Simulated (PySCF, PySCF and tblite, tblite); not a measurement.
# C5H5FN2O: a path driven as rotation about a bond, and NMR exchange, part 2 of 2

PySCF and tblite. Atoms count from 0. The steps go on from the part before.

## 7. Shieldings, saddle of leg 1: PBE0/pcSseg-1 in dichloromethane

Job settings and geometry (Å):

```
{"job": {"kind": "nmr", "xc": "PBE0", "basis": "pcSseg-1", "solvent": "dichloromethane", "pop": false}, "charge": 0, "multiplicity": 1}
C     -2.453776     0.431448     0.286073
C     -1.556777    -0.148463    -0.486377
C     -0.420461    -0.976868     0.040486
F     -0.260593    -2.110273    -0.723781
C      0.858397    -0.198669     0.019936
N      2.072439    -0.653635     0.067637
C      2.816826     0.480404     0.038916
N      2.105229     1.564257    -0.013945
O      0.817954     1.138061    -0.029711
H     -2.432030     0.334441     1.359153
H     -3.242869     1.035245    -0.125604
H     -1.579128    -0.053691    -1.562315
H     -0.611280    -1.321821     1.067752
H      3.886069     0.479564     0.061781
```

The log of the run:

```text
coarse grid: 12832 points
cycle   1  E = -477.3109662565  dE =  1.717e+00  |g| = 6.712e-01  |ddm| = 3.553e+00
cycle   2  E = -477.2265963689  dE =  8.437e-02  |g| = 9.703e-01  |ddm| = 1.054e+00
cycle   3  E = -477.3938151876  dE = -1.672e-01  |g| = 1.033e-01  |ddm| = 6.555e-01
cycle   4  E = -477.3956272331  dE = -1.812e-03  |g| = 4.852e-02  |ddm| = 1.037e-01
cycle   5  E = -477.3961277001  dE = -5.005e-04  |g| = 1.528e-02  |ddm| = 4.062e-02
cycle   6  E = -477.3961693891  dE = -4.169e-05  |g| = 4.570e-03  |ddm| = 1.129e-02
cycle   7  E = -477.3961734897  dE = -4.101e-06  |g| = 8.171e-04  |ddm| = 3.164e-03
final grid: 127696 points
cycle   8  E = -477.4647528228  dE = -3.344e-05  |g| = 1.254e-02  |ddm| = 2.971e-02
cycle   9  E = -477.4647038818  dE =  4.894e-05  |g| = 2.104e-02  |ddm| = 1.859e-02
cycle  10  E = -477.4647814895  dE = -7.761e-05  |g| = 2.020e-03  |ddm| = 1.167e-02
cycle  11  E = -477.4647823646  dE = -8.751e-07  |g| = 4.872e-04  |ddm| = 1.637e-03
cycle  12  E = -477.4647824042  dE = -3.963e-08  |g| = 1.751e-04  |ddm| = 4.370e-04
cycle  13  E = -477.4647824101  dE = -5.887e-09  |g| = 4.535e-05  |ddm| = 1.254e-04
cycle  14  E = -477.4647824105  dE = -4.034e-10  |g| = 1.502e-05  |ddm| = 3.892e-05
converged SCF energy = -477.4647824105

GIAO shielding tensors (ppm)
atom      isotropic    diamagn.    paramagn.     s11        s22        s33       span
  0 C       54.907     253.945    -199.037    -62.640     58.415    168.947    231.587
  1 C       46.445     256.943    -210.498    -71.130     60.064    150.403    221.533
  2 C       94.713     240.970    -146.257     66.308     84.812    133.018     66.711
  3 F      386.542     470.974     -84.432    347.597    390.737    421.293     73.697
  4 C        0.670     259.788    -259.118    -71.761     -8.609     82.381    154.142
  5 N       -9.164     331.391    -340.555   -182.099    -69.561    224.169    406.268
  6 C       21.864     254.505    -232.640    -76.670     35.955    106.307    182.977
  7 N     -122.330     321.263    -443.593   -324.760   -115.064     72.832    397.592
  8 O      -81.169     400.554    -481.723   -214.880   -146.109    117.482    332.362
  9 H       25.530      30.653      -5.122     21.516     25.238     29.836      8.319
 10 H       25.469      28.311      -2.842     22.382     25.241     28.785      6.402
 11 H       25.027      31.129      -6.102     23.085     24.695     27.301      4.216
 12 H       25.200      29.154      -3.953     22.823     25.222     27.555      4.732
 13 H       22.847      28.274      -5.427     20.671     23.270     24.600      3.928
```

Wall time 20 s (1 thread of Arm Neoverse V2, shared host); peak memory 0.89 GiB.

This run: HOMO -8.25 eV, LUMO -1.12 eV; dipole 2.02 D.

## 8. Shieldings, end: PBE0/pcSseg-1 in dichloromethane

Job settings and geometry (Å):

```
{"job": {"kind": "nmr", "xc": "PBE0", "basis": "pcSseg-1", "solvent": "dichloromethane", "pop": false}, "charge": 0, "multiplicity": 1}
C     -2.371043     0.541565     0.092807
C     -1.454128    -0.274306    -0.388551
C     -0.454475    -0.997539     0.471565
F     -0.278779    -2.284360     0.018001
C      0.841986    -0.259758     0.399973
N      1.630241    -0.119878    -0.621803
C      2.608071     0.684683    -0.134983
N      2.426410     1.028286     1.103234
O      1.273463     0.415897     1.470698
H     -2.473018     0.726996     1.149643
H     -3.056549     1.059968    -0.554195
H     -1.338147    -0.462593    -1.445502
H     -0.775063    -1.063412     1.518613
H      3.444738     1.007906    -0.717443
```

The log of the run:

```text
coarse grid: 12832 points
cycle   1  E = -477.3143106232  dE =  1.716e+00  |g| = 6.666e-01  |ddm| = 3.544e+00
cycle   2  E = -477.2335785570  dE =  8.073e-02  |g| = 9.577e-01  |ddm| = 1.028e+00
cycle   3  E = -477.3957435459  dE = -1.622e-01  |g| = 1.024e-01  |ddm| = 6.337e-01
cycle   4  E = -477.3975486390  dE = -1.805e-03  |g| = 4.724e-02  |ddm| = 1.030e-01
cycle   5  E = -477.3980377854  dE = -4.891e-04  |g| = 1.425e-02  |ddm| = 4.028e-02
cycle   6  E = -477.3980743457  dE = -3.656e-05  |g| = 4.850e-03  |ddm| = 1.137e-02
cycle   7  E = -477.3980793245  dE = -4.979e-06  |g| = 8.783e-04  |ddm| = 3.468e-03
final grid: 127696 points
cycle   8  E = -477.4660473528  dE = -3.396e-05  |g| = 1.155e-02  |ddm| = 2.978e-02
cycle   9  E = -477.4660085172  dE =  3.884e-05  |g| = 1.901e-02  |ddm| = 1.722e-02
cycle  10  E = -477.4660721819  dE = -6.366e-05  |g| = 1.886e-03  |ddm| = 1.049e-02
cycle  11  E = -477.4660729283  dE = -7.464e-07  |g| = 4.525e-04  |ddm| = 1.469e-03
cycle  12  E = -477.4660729616  dE = -3.329e-08  |g| = 1.781e-04  |ddm| = 4.103e-04
cycle  13  E = -477.4660729675  dE = -5.951e-09  |g| = 4.776e-05  |ddm| = 1.336e-04
cycle  14  E = -477.4660729680  dE = -4.536e-10  |g| = 1.534e-05  |ddm| = 4.098e-05
converged SCF energy = -477.4660729680

GIAO shielding tensors (ppm)
atom      isotropic    diamagn.    paramagn.     s11        s22        s33       span
  0 C       57.273     253.962    -196.689    -56.971     59.441    169.350    226.321
  1 C       43.803     257.069    -213.266    -71.673     59.894    143.188    214.861
  2 C       96.495     239.775    -143.280     69.477     83.806    136.203     66.727
  3 F      384.922     470.905     -85.983    357.159    383.733    413.874     56.715
  4 C        0.508     260.819    -260.311    -71.810    -10.470     83.803    155.612
  5 N       -6.219     328.744    -334.963   -179.720    -63.638    224.701    404.421
  6 C       22.232     252.830    -230.598    -75.808     35.139    107.366    183.174
  7 N     -119.573     321.183    -440.756   -322.115   -109.479     72.876    394.991
  8 O      -74.847     400.778    -475.624   -206.546   -130.766    112.773    319.319
  9 H       25.705      30.614      -4.909     22.218     24.830     30.068      7.850
 10 H       25.791      28.701      -2.910     23.191     24.877     29.304      6.113
 11 H       24.963      31.509      -6.546     23.344     23.758     27.786      4.442
 12 H       25.059      29.625      -4.566     22.483     24.318     28.377      5.894
 13 H       22.897      28.303      -5.406     20.660     23.341     24.691      4.031
```

Run time: 20 s. Hardware: 1 thread of Arm Neoverse V2, shared host; peak memory 0.91 GiB.

Key values: HOMO -8.14 eV, LUMO -1.34 eV; dipole 2.23 D.

## 9. Kinetics and line shapes

Job settings and geometry (Å):

```
{"job": {"smiles": "C=CC(F)c1ncno1", "charge": 0, "mult": 1, "motion": "rotation", "what": "aryl alkyl", "atoms": [4, 2], "drives": [{"terms": [["t", [5, 4, 2, 1], 0.16666666666666666], ["t", [5, 4, 2, 3], 0.16666666666666666], ["t", [5, 4, 2, 12], 0.16666666666666666], ["t", [8, 4, 2, 1], 0.16666666666666666], ["t", [8, 4, 2, 3], 0.16666666666666666], ["t", [8, 4, 2, 12], 0.16666666666666666]], "by": 180, "n": 12}], "study": "path", "level": {"kind": "nmr", "xc": "PBE0", "basis": "pcSseg-1", "solvent": "dichloromethane"}, "fields": [200, 250, 400], "first": 1, "seed": 619, "kind": "path"}, "charge": 0, "multiplicity": 1}
C     -2.252985     0.436897     0.791094
C     -1.565755    -0.054062    -0.220972
C     -0.448874    -1.050071    -0.058663
F     -0.437815    -1.928816    -1.116466
C      0.839984    -0.299106    -0.012700
N      1.517631    -0.004949     1.057138
C      2.541220     0.735618     0.561187
N      2.492250     0.885927    -0.726756
O      1.380450     0.217498    -1.115828
H     -2.062386     0.134044     1.807195
H     -3.029850     1.165875     0.641080
H     -1.741252     0.247569    -1.243628
H     -0.547506    -1.638791     0.860452
H      3.314212     1.151894     1.171637
```

The log of the run:

```text
stationary points (kcal/mol above the start)
  n  kind          group   xTB      DFT    lowest mode
  0  minimum      C1       0.00     0.00      33.1
  1  saddle       C1       1.67     0.72     -25.6
  2  minimum      C1       0.40    -0.11      24.4

GFN2-xTB energies: T/K, barrier G, reaction G (kcal/mol), k forward, k back (1/s)
 150.00     1.82     0.36   6.91e+09   2.34e+10
 200.00     1.96     0.36   3.03e+10   7.42e+10
 250.00     2.10     0.35   7.58e+10   1.52e+11
 298.15     2.25     0.34   1.39e+11   2.46e+11
 350.00     2.42     0.33   2.26e+11   3.61e+11
 400.00     2.58     0.31   3.23e+11   4.79e+11
 500.00     2.94     0.29   5.43e+11   7.28e+11

PBE0/pcSseg-1 + D3(BJ), IEF-PCM dichloromethane energies: T/K, barrier G, reaction G (kcal/mol), k forward, k back (1/s)
 150.00     0.88    -0.14   1.65e+11   1.02e+11
 200.00     1.01    -0.15   3.27e+11   2.23e+11
 250.00     1.16    -0.16   5.08e+11   3.67e+11
 298.15     1.30    -0.17   6.87e+11   5.15e+11
 350.00     1.47    -0.18   8.79e+11   6.76e+11
 400.00     1.64    -0.19   1.06e+12   8.31e+11
 500.00     1.99    -0.22   1.41e+12   1.13e+12
```

Barriers by level (kcal/mol; entropies in cal/(mol K)). Zero-point and thermal terms come from xTB in every row. ΔG‡ leaves symmetry out; the rate counts one path; effective ΔG‡, where given, is the barrier that would give that rate by Eyring's equation alone:

```tsv
level	ΔE‡	with zero-point	ΔH‡	ΔS‡	ΔG‡ (298 K)	ΔE of reaction	k at 298 K (1/s)	effective ΔG‡
GFN2-xTB	1.67	1.56	0.98	-4.2	2.25	0.40	1.4e+11	2.25
PBE0/pcSseg-1 + D3(BJ), IEF-PCM dichloromethane	0.72	0.61	0.04	-4.2	1.30	-0.11	6.9e+11	1.30
```

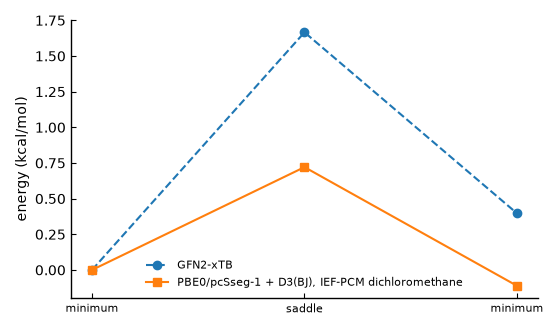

The xTB stationary points, at both levels.

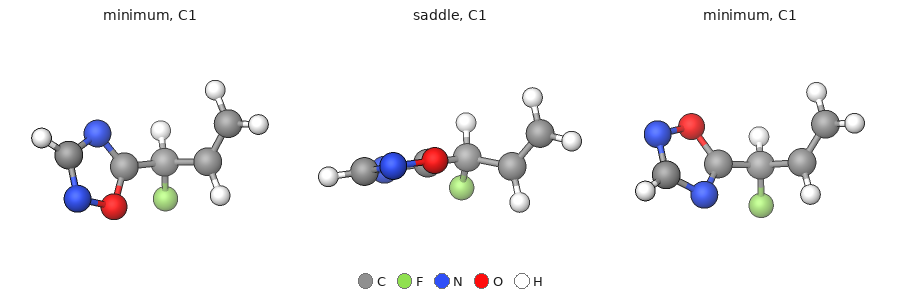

The stationary points in order.

Sites that the driver pairs across this motion, and where their lines would merge (no couplings; faster rotations or exchange between molecules can average them sooner):

```tsv
nucleus	sites: shielding (ppm)	proton frequency (MHz)	spread (Hz)	coalescence (K)	lines at 298 K
$^{19}$F	F3: 394.5; F3 (end): 384.9	400	3601	below 40	–
$^{17}$O	O8: -66.2; O8 (end): -74.8	400	471	below 40	–
$^{13}$C	C2: 93.7; C2 (end): 96.5	400	278	below 40	–
$^{15}$N	N7: -122.0; N7 (end): -119.6	400	100	below 40	–
$^{13}$C	C6: 22.9; C6 (end): 22.2	400	68	below 40	–
$^{1}$H	H12: 24.90; H12 (end): 25.06	400	64	below 40	–
$^{13}$C	C0: 56.6; C0 (end): 57.3	400	63	below 40	–
$^{13}$C	C4: 1.1; C4 (end): 0.5	400	60	below 40	–
```

Rows that set an atom against itself at the end compare its shielding in the two forms.

Lines of quadrupolar nuclei are broad, so their coalescence could hardly be seen.

## 10. Summary of results

The summary covers parts 1 to 2.

```
                                                 quantity                             value
barrier (PBE0/pcSseg-1 + D3(BJ), IEF-PCM dichloromethane)  ΔE‡ 0.7, ΔG‡(298 K) 1.3 kcal/mol
                                       barrier (GFN2-xTB)                  ΔE‡ 1.7 kcal/mol
                                            rate at 298 K                       6.9e+11 s⁻¹
                                          end of the path      -0.1 kcal/mol from the start
```

In words: DFT puts the top 0.7 kcal/mol above the start (xTB: 1.7); the rate from the DFT barrier is 6.9e+11 s⁻¹ at 298 K. An error of 1.4 kcal/mol changes that rate tenfold.
